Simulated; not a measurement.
## Run report: CmGeAu, geometry relaxation (part 1 of 2)

- system: CmGeAu (P-6m2, 3 atoms in the cell)
- method: DFT PBEsol, scalar-relativistic, plane waves, PAW, spin-polarised

The structure was built on a prototype by a generator; it need not be a known phase. It belongs to a series of runs on one base structure; here: volume × 1.020. Figures and captions count atoms from 1; the log counts them from 0 in places.

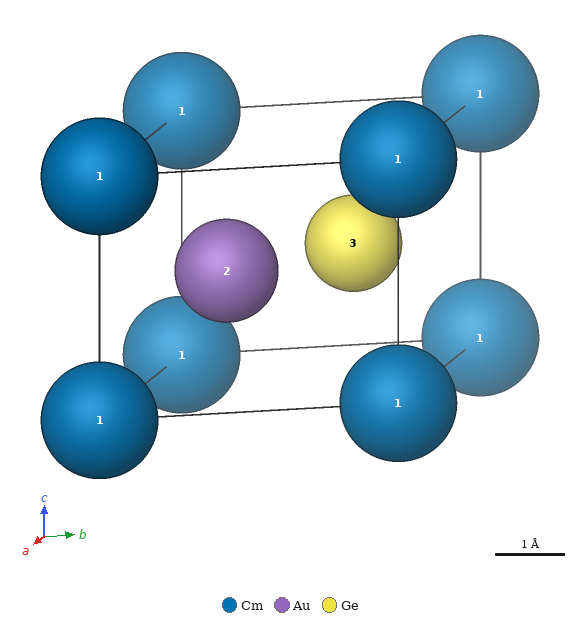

Figure 1. The structure as given in the input (spheres-only view of the cell of the calculation, seen slightly off an axis; atoms are numbered from 1 in the order of the input).

Input:
```yaml
crystal:
  lattice:
    - [4.4898908297, 0.0, 0.0]
    - [-2.2449454148, 3.8883595187, 0.0]
    - [0.0, 0.0, 3.637182578]
  atoms:
    - { symbol: Cm, position: [0.0, 0.0, 0.0], spin: 7.43 }
    - { symbol: Au, position: [0.6666666667, 0.3333333333, 0.5] }
    - { symbol: Ge, position: [0.3333333333, 0.6666666667, 0.5] }
basis:
  ecutwfc: 420
  ecutrho_ratio: 4
kpoints:
  mp_grid: { grid: [8, 8, 8] }
hamiltonian:
  xc: pbesol
scf:
  occupations: { method: gaussian, width: 0.05 }
output:
  forces: true
  stress: true
  eigenvalues: true
  populations: true
magnetization:
  spin_polarized: true
relax:
  f_tol: 0.01
  max_steps: 40
  cell: { stress_tol: 0.1, fix: [volume] }
```

Hardware: 4 threads of Arm Neoverse V1, 24 GiB of memory available, shared host.

Run as:
```bash
dft run input.yaml --threads 4 --pin off --max-ram 4096MiB --backend cpu --events-out ev --progress --plain --runs-dir out
```

Log:
```
Cm: projections on atomic orbitals take those of the free atom [Xe 4f14 5d10] 5f7 6s2 6p6 6d1 7s2, of charge +0.00 (hamiltonian.pseudopotentials.projection_atoms); the dataset's partial waves leave at most 1.5e-4 of an orbital's norm unspanned inside its sphere
Engine: dft, aarch64-unknown-linux-gnu
Pseudopotentials: kind: paw
Pseudopotential: Cm, paw, valence charge 18, recommended cutoff 420 eV (normal), Cm.paw
Pseudopotential: Au, paw, valence charge 19, recommended cutoff 420 eV (normal), Au.paw
Pseudopotential: Ge, paw, valence charge 14, recommended cutoff 420 eV (normal), Ge.paw
Functional definition: PBEsol
  exchange = pbesol_x
  correlation = pbesol_c
Crystal: 3 atoms, lattice volume = 63.499 Å³
Basis set: ecut = 420 eV, 1267 PW (Γ), exchange–correlation on 64×64×50 points (8 copies of the dense FFT grid, shifted against one another)
Bands: 36, of which v1, the nominal top of the filled ones, is band 26 counted from 1 (25 counted from 0)
Symmetry: 12 space group operations
Space group: P-6m2 (ITA 187), of the structure as read, at distance tolerance 4.0e-5 Å
Magnetic group: BNS 187.209 (UNI 1439), of the structure as read, at distance tolerance 4.0e-5 Å
k-points: 50 of 512 (time reversal used)
Non-local potential: Cm, projectors of the file, l = 0: 3, l = 1: 2, l = 2: 2, l = 3: 3
Non-local potential: Au, projectors of the file, l = 0: 3, l = 1: 2, l = 2: 2, l = 3: 1
Non-local potential: Ge, projectors of the file, l = 0: 2, l = 1: 2, l = 2: 3, l = 3: 1
PAW form: soft (Blöchl's): semilocal exchange-correlation on the pseudo side does not see the compensation charge
PAW frozen core: Cm, regenerated for the run's functional, and the local potential with it (the file was generated under x = pbe(κ = 0.804, μ = 0.2195149727645171), c = pbe(β = 0.06672455060314922))
PAW frozen core: Au, regenerated for the run's functional, and the local potential with it (the file was generated under x = pbe(κ = 0.804, μ = 0.2195149727645171), c = pbe(β = 0.06672455060314922))
PAW frozen core: Ge, regenerated for the run's functional, and the local potential with it (the file was generated under x = pbe(κ = 0.804, μ = 0.2195149727645171), c = pbe(β = 0.06672455060314922))
PAW one-centre angular grid: Cm, 590 points (default); XC on 64 Gauss nodes
PAW one-centre angular grid: Au, 590 points (default); XC on 64 Gauss nodes
PAW one-centre angular grid: Ge, 590 points (default); XC on 64 Gauss nodes
Initial density: superposition of atomic densities (chi_scale 0.1, normalization cell, long waves kept (reshape's long-wave potential 0.00 eV rms))
Starting moments: Σ|m| = 7.43 μB on 1 of 3 sites
Initial wavefunctions: pseudopotential atomic-orbital guess
Functional: x = pbesol(κ = 0.804, μ = 0.12345679012345678), c = pbesol(β = 0.046)
SCF iter   1: F=—  HF=-33270.373684 eV  |F-HF|=—  |Δ(HF+E_count)|=         —  Δρ=1.57e-1 (↑1.57e-1 ↓1.53e-1)  dr2=1.26e2  dr2_m=5.85e-2  M=6.855 μB ∫|m|=7.286 μB  β_m=0.30  ethr=3.10e-3  ⟨swp⟩=5.5  Hψ=12007  notcnv=0
Mixer restart at iter 1: flushing history
preconditioner: auto → Kerker (q_TF=auto, 2.630 Å⁻¹)  [metal: Δε(μ)=0.014 eV  Ē_g=14.312 eV  σ=0.050 eV  W_gap=0.16  n_scr=20 (ndim 8)  ℏωp=29.8 eV  f_vac=0.000  D(μ)=2.46/eV (n_scr^D=20)]
spin=Collinear: Kerker preconditioning applied to the charge; magnetization (m = ρ↑ − ρ↓) channel mixes plain (no charge-response kernel on spin).
SCF iter   2: F=—  HF=-33257.664817 eV  |F-HF|=—  |Δ(HF+E_count)|=    1.27e1  Δρ=3.87e-2 (↑3.21e-2 ↓3.87e-2)  dr2=7.04e0  dr2_m=2.15e-2  M=6.873 μB ∫|m|=6.975 μB  β_m=0.34  ethr=3.10e-3  ⟨swp⟩=3.2  Hψ=8644  notcnv=0  defer=295
SCF iter   3: F=—  HF=-33256.724909 eV  |F-HF|=—  |Δ(HF+E_count)|=   9.40e-1  Δρ=1.90e-2 (↑1.42e-2 ↓1.90e-2)  dr2=1.51e0  dr2_m=1.18e-2  M=6.853 μB ∫|m|=6.945 μB  β_m=0.65  ethr=3.10e-3  ⟨swp⟩=2.1  Hψ=6155  notcnv=0  defer=305
SCF iter   4: F=—  HF=-33256.446402 eV  |F-HF|=—  |Δ(HF+E_count)|=   2.79e-1  Δρ=1.07e-2 (↑9.93e-3 ↓1.07e-2)  dr2=3.67e-1  dr2_m=2.14e-3  M=6.904 μB ∫|m|=6.985 μB  β_m=0.71  ethr=2.96e-3  ⟨swp⟩=2.9  Hψ=7887  notcnv=0  defer=277
SCF iter   5: F=—  HF=-33256.458247 eV  |F-HF|=—  |Δ(HF+E_count)|=   1.18e-2  Δρ=6.89e-3 (↑4.38e-3 ↓6.89e-3)  dr2=9.89e-2  dr2_m=4.54e-3  M=6.996 μB ∫|m|=7.071 μB  β_m=0.83  ethr=7.19e-4  ⟨swp⟩=2.8  Hψ=7105  notcnv=0  defer=274
SCF iter   6: F=—  HF=-33256.483003 eV  |F-HF|=—  |Δ(HF+E_count)|=   2.48e-2  Δρ=3.34e-3 (↑1.24e-3 ↓3.34e-3)  dr2=1.08e-2  dr2_m=1.72e-3  M=7.058 μB ∫|m|=7.135 μB  β_m=0.91  ethr=1.94e-4  ⟨swp⟩=2.0  Hψ=6428  notcnv=0  defer=274
SCF iter   7: F=—  HF=-33256.495601 eV  |F-HF|=—  |Δ(HF+E_count)|=   1.26e-2  Δρ=1.03e-3 (↑1.03e-3 ↓8.04e-4)  dr2=3.24e-3  dr2_m=6.53e-5  M=7.105 μB ∫|m|=7.193 μB  β_m=0.90  ethr=2.12e-5  ⟨swp⟩=2.0  Hψ=7084  notcnv=0  defer=271
SCF iter   8: F=—  HF=-33256.495106 eV  |F-HF|=—  |Δ(HF+E_count)|=   4.96e-4  Δρ=5.18e-4 (↑5.18e-4 ↓2.78e-4)  dr2=5.14e-4  dr2_m=1.89e-5  M=7.098 μB ∫|m|=7.187 μB  β_m=0.83  ethr=6.36e-6  ⟨swp⟩=2.3  Hψ=5583  notcnv=0  defer=271
SCF iter   9: F=—  HF=-33256.495055 eV  |F-HF|=—  |Δ(HF+E_count)|=   5.12e-5  Δρ=1.02e-4 (↑8.21e-5 ↓1.02e-4)  dr2=4.24e-5  dr2_m=1.98e-7  M=7.095 μB ∫|m|=7.184 μB  β_m=0.91  ethr=1.01e-6  ⟨swp⟩=2.0  Hψ=5511  notcnv=0  defer=271
SCF iter  10: F=—  HF=-33256.495055 eV  |F-HF|=—  |Δ(HF+E_count)|=   2.11e-8  Δρ=6.22e-5 (↑3.04e-5 ↓6.22e-5)  dr2=7.52e-6  dr2_m=3.03e-7  M=7.094 μB ∫|m|=7.183 μB  β_m=0.96  ethr=8.32e-8  ⟨swp⟩=2.0  Hψ=3983  notcnv=0  defer=271
SCF iter  11: F=—  HF=-33256.495057 eV  |F-HF|=—  |Δ(HF+E_count)|=   2.12e-6  Δρ=1.61e-5 (↑1.10e-5 ↓1.61e-5)  dr2=5.52e-7  dr2_m=6.99e-9  M=7.094 μB ∫|m|=7.182 μB  β_m=0.98  ethr=1.47e-8  ⟨swp⟩=2.0  Hψ=5755  notcnv=0  defer=271
SCF iter  12: F=—  HF=-33256.495057 eV  |F-HF|=—  |Δ(HF+E_count)|=   1.61e-7  Δρ=2.39e-6 (↑1.88e-6 ↓2.39e-6)  dr2=1.28e-8  dr2_m=3.35e-10  M=7.094 μB ∫|m|=7.183 μB  β_m=0.99  ethr=1.08e-9  ⟨swp⟩=2.0  Hψ=5755  notcnv=0  defer=271
SCF iter  13: F=-33256.495057 eV  HF=-33256.495057 eV  |F-HF|=3.36e-9  |Δ(HF+E_count)|=  8.95e-10  Δρ=1.74e-6 (↑7.64e-7 ↓1.74e-6)  dr2=4.54e-9  dr2_m=1.99e-10  M=7.094 μB ∫|m|=7.183 μB  ethr=2.50e-11  ⟨swp⟩=7.8  Hψ=13570  notcnv=0
SCF 1 converged in 13 iterations: F = -33256.495057 eV  dr2 = 4.54e-9
  greatest PAW one-centre occupation: 1.001 electrons in one spin orbital (limit 2), on the Au atom at site 1 (counted from 0), in its partial waves of l = 0
relax step   1: F+E_penalty+E_count = -33256.49505685 eV  Δ(F+E_penalty+E_count) = +0.000e0 eV  max|allowed force component| = 2.483e-16 eV/Å  Δτ_max = 0.0000 Å  P = -1.965 GPa  Ω = 63.499 Å³  fix = [volume]  reactions: volume -1.965 GPa  (13 SCF iters, dr2 threshold 1.00e-7 eV, accepted)
Initial density: handed on by an earlier stage of this run
Starting moments: Σ|m| = 7.43 μB on 1 of 3 sites; this step starts from the density that it was given
Initial wavefunctions: those handed on with the density
iter 1 solved again at ethr=1.85e-6 eV; its pass at ethr=3.10e-3 eV (dr2=9.45e-4 eV) is discarded
SCF iter   1: F=—  HF=-33256.497092 eV  |F-HF|=—  |Δ(HF+E_count)|=         —  Δρ=8.97e-4 (↑7.49e-4 ↓8.97e-4)  dr2=9.25e-4  dr2_m=2.64e-4  M=7.090 μB ∫|m|=7.182 μB  β_m=0.65  ethr=1.85e-6  ⟨swp⟩=2.1  Hψ=18066  notcnv=0
preconditioner: auto → Kerker (q_TF=auto, 2.630 Å⁻¹)  [metal: Δε(μ)=0.004 eV  Ē_g=14.768 eV  σ=0.050 eV  W_gap=0.04  n_scr=20 (ndim 8)  ℏωp=29.8 eV  f_vac=0.000  D(μ)=1.85/eV (n_scr^D=8)]
spin=Collinear: Kerker preconditioning applied to the charge; magnetization (m = ρ↑ − ρ↓) channel mixes plain (no charge-response kernel on spin).
SCF iter   2: F=—  HF=-33256.497054 eV  |F-HF|=—  |Δ(HF+E_count)|=   3.81e-5  Δρ=4.08e-4 (↑3.19e-4 ↓4.08e-4)  dr2=2.66e-4  dr2_m=4.55e-5  M=7.090 μB ∫|m|=7.182 μB  β_m=0.65  ethr=1.81e-6  ⟨swp⟩=1.0  Hψ=3604  notcnv=0
SCF iter   3: F=—  HF=-33256.497010 eV  |F-HF|=—  |Δ(HF+E_count)|=   4.33e-5  Δρ=6.97e-5 (↑5.63e-5 ↓6.97e-5)  dr2=1.46e-5  dr2_m=4.79e-7  M=7.089 μB ∫|m|=7.183 μB  β_m=0.69  ethr=5.22e-7  ⟨swp⟩=2.3  Hψ=5180  notcnv=0
SCF iter   4: F=—  HF=-33256.497009 eV  |F-HF|=—  |Δ(HF+E_count)|=   1.37e-6  Δρ=3.80e-5 (↑2.79e-5 ↓3.80e-5)  dr2=2.68e-6  dr2_m=2.65e-7  M=7.089 μB ∫|m|=7.183 μB  β_m=0.73  ethr=2.87e-8  ⟨swp⟩=2.0  Hψ=5523  notcnv=0
SCF iter   5: F=—  HF=-33256.497009 eV  |F-HF|=—  |Δ(HF+E_count)|=   1.94e-7  Δρ=1.68e-5 (↑1.01e-5 ↓1.68e-5)  dr2=5.30e-7  dr2_m=3.58e-8  M=7.089 μB ∫|m|=7.183 μB  β_m=0.78  ethr=5.25e-9  ⟨swp⟩=2.0  Hψ=5497  notcnv=0
SCF iter   6: F=—  HF=-33256.497009 eV  |F-HF|=—  |Δ(HF+E_count)|=   7.24e-8  Δρ=7.35e-6 (↑4.05e-6 ↓7.35e-6)  dr2=1.18e-7  dr2_m=6.09e-9  M=7.089 μB ∫|m|=7.183 μB  β_m=0.89  ethr=1.04e-9  ⟨swp⟩=2.0  Hψ=5622  notcnv=0
SCF iter   7: F=-33256.497009 eV  HF=-33256.497009 eV  |F-HF|=1.13e-8  |Δ(HF+E_count)|=   6.43e-9  Δρ=3.26e-6 (↑2.46e-6 ↓3.26e-6)  dr2=1.67e-8  dr2_m=2.21e-10  M=7.089 μB ∫|m|=7.183 μB  ethr=2.31e-10  ⟨swp⟩=2.0  Hψ=10958  notcnv=0
SCF 2 converged in 7 iterations: F = -33256.497009 eV  dr2 = 1.67e-8
relax step   2: F+E_penalty+E_count = -33256.49700937 eV  Δ(F+E_penalty+E_count) = -1.953e-3 eV  max|allowed force component| = 2.930e-16 eV/Å  Δτ_max = 0.0000 Å  P = -1.685 GPa  Ω = 63.499 Å³  energy of the carried Pulay correction = +1.028e-5 eV  fix = [volume]  reactions: volume -1.685 GPa  (7 SCF iters, dr2 threshold 3.00e-7 eV, accepted)
iter 1 solved again at ethr=2.44e-6 eV; its pass at ethr=3.10e-3 eV (dr2=1.24e-3 eV) is discarded
SCF iter   1: F=—  HF=-33256.497809 eV  |F-HF|=—  |Δ(HF+E_count)|=         —  Δρ=1.01e-3 (↑9.18e-4 ↓1.01e-3)  dr2=1.17e-3  dr2_m=3.64e-4  M=7.080 μB ∫|m|=7.178 μB  β_m=0.65  ethr=2.44e-6  ⟨swp⟩=2.2  Hψ=18366  notcnv=0
preconditioner: auto → Kerker (q_TF=auto, 2.630 Å⁻¹)  [metal: Δε(μ)=0.024 eV  Ē_g=14.776 eV  σ=0.050 eV  W_gap=0.26  n_scr=20 (ndim 8)  ℏωp=29.8 eV  f_vac=0.000  D(μ)=1.68/eV (n_scr^D=8)]
spin=Collinear: Kerker preconditioning applied to the charge; magnetization (m = ρ↑ − ρ↓) channel mixes plain (no charge-response kernel on spin).
SCF iter   2: F=—  HF=-33256.497785 eV  |F-HF|=—  |Δ(HF+E_count)|=   2.32e-5  Δρ=4.58e-4 (↑3.88e-4 ↓4.58e-4)  dr2=3.36e-4  dr2_m=6.16e-5  M=7.080 μB ∫|m|=7.178 μB  β_m=0.65  ethr=2.30e-6  ⟨swp⟩=1.1  Hψ=3607  notcnv=0
SCF iter   3: F=—  HF=-33256.497729 eV  |F-HF|=—  |Δ(HF+E_count)|=   5.64e-5  Δρ=7.92e-5 (↑6.60e-5 ↓7.92e-5)  dr2=1.85e-5  dr2_m=6.37e-7  M=7.080 μB ∫|m|=7.179 μB  β_m=0.68  ethr=6.58e-7  ⟨swp⟩=2.2  Hψ=5144  notcnv=0
SCF iter   4: F=—  HF=-33256.497727 eV  |F-HF|=—  |Δ(HF+E_count)|=   1.71e-6  Δρ=4.38e-5 (↑3.21e-5 ↓4.38e-5)  dr2=3.55e-6  dr2_m=3.70e-7  M=7.080 μB ∫|m|=7.179 μB  β_m=0.72  ethr=3.63e-8  ⟨swp⟩=2.0  Hψ=5566  notcnv=0
SCF iter   5: F=—  HF=-33256.497728 eV  |F-HF|=—  |Δ(HF+E_count)|=   5.34e-7  Δρ=2.11e-5 (↑1.11e-5 ↓2.11e-5)  dr2=7.66e-7  dr2_m=6.07e-8  M=7.080 μB ∫|m|=7.179 μB  β_m=0.81  ethr=6.95e-9  ⟨swp⟩=2.0  Hψ=5490  notcnv=0
SCF iter   6: F=—  HF=-33256.497728 eV  |F-HF|=—  |Δ(HF+E_count)|=   2.91e-7  Δρ=9.85e-6 (↑4.96e-6 ↓9.85e-6)  dr2=1.79e-7  dr2_m=1.48e-8  M=7.080 μB ∫|m|=7.179 μB  β_m=0.90  ethr=1.50e-9  ⟨swp⟩=2.0  Hψ=5623  notcnv=0
SCF iter   7: F=-33256.497728 eV  HF=-33256.497728 eV  |F-HF|=6.41e-9  |Δ(HF+E_count)|=  2.84e-10  Δρ=3.66e-6 (↑2.24e-6 ↓3.66e-6)  dr2=1.62e-8  dr2_m=5.83e-10  M=7.080 μB ∫|m|=7.179 μB  ethr=3.52e-10  ⟨swp⟩=2.0  Hψ=11953  notcnv=0
SCF 3 converged in 7 iterations: F = -33256.497728 eV  dr2 = 1.62e-8
relax step   3: F+E_penalty+E_count = -33256.49772814 eV  Δ(F+E_penalty+E_count) = -7.188e-4 eV  max|allowed force component| = 1.482e-16 eV/Å  Δτ_max = 0.0000 Å  P = -1.312 GPa  Ω = 63.499 Å³  energy of the carried Pulay correction = +2.283e-5 eV  fix = [volume]  reactions: volume -1.312 GPa  (7 SCF iters, dr2 threshold 2.66e-7 eV, accepted)
Basis set: ecut = 420 eV, 1267 PW (Γ), exchange–correlation on 60×60×50 points (8 copies of the dense FFT grid, shifted against one another)
Initial wavefunctions: pseudopotential atomic-orbital guess (no wavefunctions were taken with the density)
iter 1 solved again at ethr=3.24e-8 eV; its pass at ethr=3.10e-3 eV (dr2=1.65e-5 eV) is discarded
```
